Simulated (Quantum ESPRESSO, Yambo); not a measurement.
Related calculations, starting from BP (honeycomb monolayer).

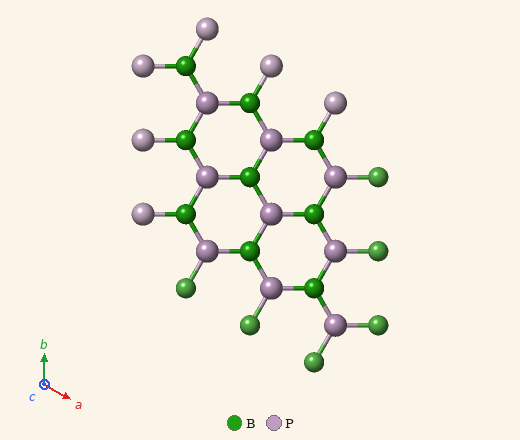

The structure (boron green, phosphorus pink). 3×3×1 cells are drawn. Some periodic images of atoms are drawn too.

The cell holds 2 atoms: 1 B and 1 P. Its edges and angles: a = 3.213 Å, b = 3.213 Å, c = 14.000 Å, α = 90.0°, β = 90.0°, γ = 120.0°. Vacuum lies along c.

```
B P
1.0
     3.21300    0.00000    0.00000
    -1.60650    2.78254    0.00000
     0.00000    0.00000   14.00000
B P
1 1
Direct
  0.33333 0.66667 0.50000
  0.66667 0.33333 0.50000
```

The structure was relaxed with PBE. The runs that relaxed it are not among those shown.

Gaps on the mesh. One mesh (6×6×1), Godby-Needs plasmon pole, 62 bands in every cell; biaxial strain per length. Fractional positions are the same in all cells. Bindings count from the shifted direct gap of the exciton run. Program: Yambo 5.3.0.

```
 run  strain (%)  PBE gap (eV)  G0W0 gap (eV)
-2 %          -2         0.830          1.693
-1 %          -1         0.866          1.772
+0 %           0         0.899          1.844
+2 %           2         0.955          1.964
+4 %           4         1.001          2.056
```

**Question.** Fit the last column against the strain by a parabola and predict the withheld run, +1 % (strain = 1). How good is the prediction?

A parabola y = a + b x + c x² by least squares on 5 rows; the slopes between neighbouring rows, +0.0797, +0.0716, +0.0599 and +0.0459 eV per %, show how far the series bends.

G0W0: 1.844 +0.0678 x −0.0037 x² eV, with an r.m.s. residual of 0.000 eV. It predicts 1.908 eV; the run gave 1.908 eV, a miss of +0.000 eV, 0 % of the range of the series. The prediction is good.

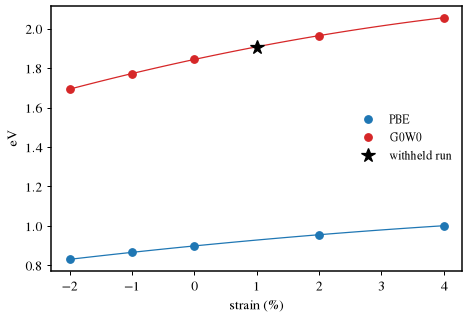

The fit and the withheld run.

At zero strain the slopes are +31 (PBE) and +68 (G0W0) meV per %.

Limits: not at the basis limit.

Measured cost of this study's runs, whether or not they are used above (PBE, BP, 2 atoms, cutoff 68 Ry), on shared hosts:

| program | run | k-mesh | bands | hardware | runs | wall time |
| --- | --- | --- | --- | --- | --- | --- |
| Quantum ESPRESSO's pw.x | SCF | 12×12×1 | – | 4 MPI ranks of Arm Neoverse V1 | 6 | 6.6 to 9.4 s each |
| Quantum ESPRESSO's pw.x | states at fixed density | 6×6×1 | 62 | 4 MPI ranks of Arm Neoverse V1 | 6 | 7.4 to 9.7 s each |

Each time is that of one step. Some steps read the files of earlier runs, which need not all be listed here.

[Paths, hosts, dates, memory and timing lines, banners, echoed tables and standing remarks are left out of the program output.]

[Logs are printed without paths, hosts, clocks, repeated set-up lines and the standing remarks that a program may print on its own settings, such as how far it seeks lower states.]

[Runs of the session that timed out or met a known fault of the program may be left out.]

[Hosts, paths, dates, database ids (printed as entryN), source tags and the programs' standing remarks are cut or masked in the printed files.]

[This study's Quantum ESPRESSO runs used version 7.5.]
